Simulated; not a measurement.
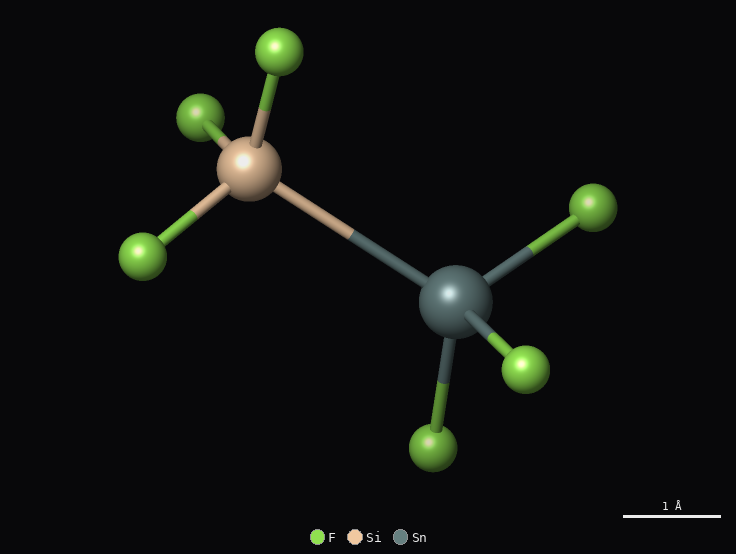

Starting geometry of the run.

Input file:

```yaml
crystal:
  periodic: [false, false, false]
  atoms:
    - {symbol: F, position_ang: [-2.287814, 0.272382, 0.625041]}
    - {symbol: Si, position_ang: [-0.808602, 0.054142, 1.093342]}
    - {symbol: F, position_ang: [-0.702764, -1.288077, 1.894741]}
    - {symbol: F, position_ang: [-0.363356, 1.248170, 2.004968]}
    - {symbol: Sn, position_ang: [0.721292, -0.060700, -0.958997]}
    - {symbol: F, position_ang: [0.684144, 1.503372, -2.027061]}
    - {symbol: F, position_ang: [2.550283, -0.315288, -0.536652]}
    - {symbol: F, position_ang: [0.299017, -1.471102, -2.150982]}
basis:
  gaussian: {orbitals: def2-SVP}
hamiltonian: {xc: {name: revPBE}}
md: {timestep: 1 fs, n_steps: 50, ensemble: nvt_langevin, temperature: 500, initial_velocities: maxwell_boltzmann, friction: 0.01, seed: 231}
```

Command:

```sh
dft run in.yaml --threads 8 --pin off --events-out ev --progress --plain --max-ram 18278MiB
```

Output (its end):

```
mean field -29995.41762660 eV, -1102.3112661533 hartree, gradient 1.6e-5 eV, S^2 0.000000; 1 other end points of the search recorded, 0 dependent functions left out
the calculation of the forces begins
reference -29995.41768085 eV, -1102.3112681469 hartree; 45, 45 occupied and 83, 83 virtual orbitals, 1375 factors
md step    50: t =    50.00 fs  T =   565.3 K  F+E_penalty+E_count = -29995.41762660 eV  E_kin = 0.584589 eV  (29 SCF iters)
Total energy: -29995.41768085 eV, -1102.3112681469 hartree
Atom 0 at    -2.359823     0.541837     0.662881 Å, force     0.362984    -0.085915     0.481308 eV/Å
Atom 1 at    -0.891202     0.086180     1.208868 Å, force     0.914612     0.577276    -1.973612 eV/Å
Atom 2 at    -0.933273    -1.357896     1.894838 Å, force    -0.197238    -0.436772     0.504650 eV/Å
Atom 3 at    -0.183503     1.199005     2.158507 Å, force    -0.401004    -0.231864    -0.004944 eV/Å
Atom 4 at     0.744694    -0.117344    -1.073805 Å, force    -1.134389    -0.014249     1.242386 eV/Å
Atom 5 at     0.692006     1.633058    -1.928540 Å, force    -0.127802     0.049382    -0.362499 eV/Å
Atom 6 at     2.628203    -0.156678    -0.607876 Å, force     0.353232    -0.272201    -0.006892 eV/Å
Atom 7 at     0.264741    -1.634442    -2.246912 Å, force     0.229606     0.414343     0.119602 eV/Å
Dipole moment:    -0.416559    -0.088309     0.476694 e Å
```

The calculation finished and met its thresholds.

A run of the calculation behind this (8 atoms in its input) needed 38 s of wall time on 8 threads of Arm Neoverse V2. The host was shared, and the program was a development build.
